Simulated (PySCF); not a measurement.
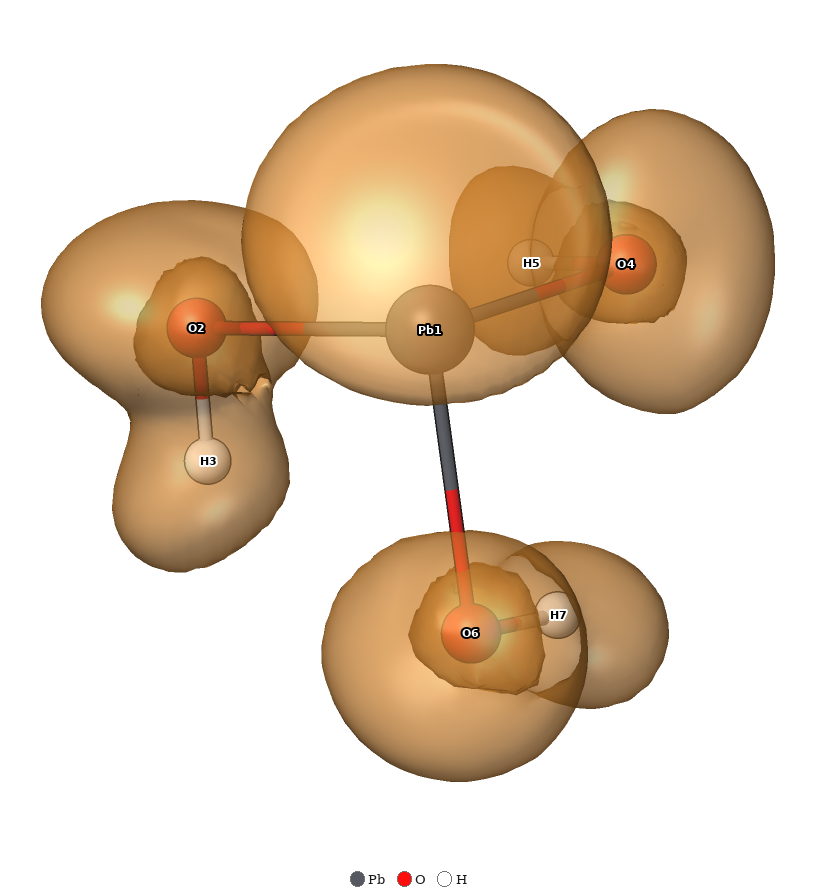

The picture shows: H3O3Pb (charge −1). Isosurface of the electron localisation function at 0.75 (orange), seen at a tilt. Core shells and regions of very low density are left out.

Core potentials replace the inner electrons of Pb.

Theory: RKS PBE0, Pb def2-SVP with ECP60, O def2-SVP, H def2-SVP; non-relativistic Hamiltonian with scalar-relativistic core potentials where named; density fitting in PySCF 2.14.0.

Input file:

```
mol = gto.M(atom='''
Pb     0.00000    -0.00000    -0.23813
O      1.74328     0.22399     1.06921
H      1.50033    -0.47420     1.69495
O     -1.06562     1.39773     1.06921
H     -0.33950     1.53643     1.69495
O     -0.67766    -1.62172     1.06921
H     -1.16084    -1.06223     1.69495''',
    basis={'Pb': 'def2-SVP', 'O': 'def2-SVP', 'H': 'def2-SVP'},
    ecp={'Pb': 'def2-SVP'},
    charge=-1, spin=0)
mf = dft.RKS(mol, xc='PBE0')
mf.grids.atom_grid = (75, 302)  # f atoms: at least (60, 302), unpruned
mf = mf.density_fit()  # Pb def2-universal-JKFIT, O def2-universal-JKFIT, H def2-universal-JKFIT
mf.conv_tol = 1e-09; mf.max_cycle = 55
mf.kernel(dm0)
```

Run with:

```sh
OMP_NUM_THREADS=2 python run.py
```

Question: Where are the electrons localised?

Answer: The ELF exceeds this value in one lobe on Pb, pointing away from the bonds (lone pairs) and three joined regions spread over several atoms (H, O), in which their bonds and any lone pairs are merged.

Values along some short contacts:
Pb–O (2.19 Å): the ELF peaks at about 0.85 in the valence shell of O, 0.6 Å from its nucleus, and drops to about 0.15 between the two atoms. O–H (0.97 Å): the ELF climbs to about 1 towards the hydrogen, as it does in any bond to H: an ordinary covalent bond to hydrogen.

Time and hardware: the PySCF run behind this (7 atoms in its input) took 13 s on 2 threads of Arm Neoverse N1. The host was shared with other jobs.
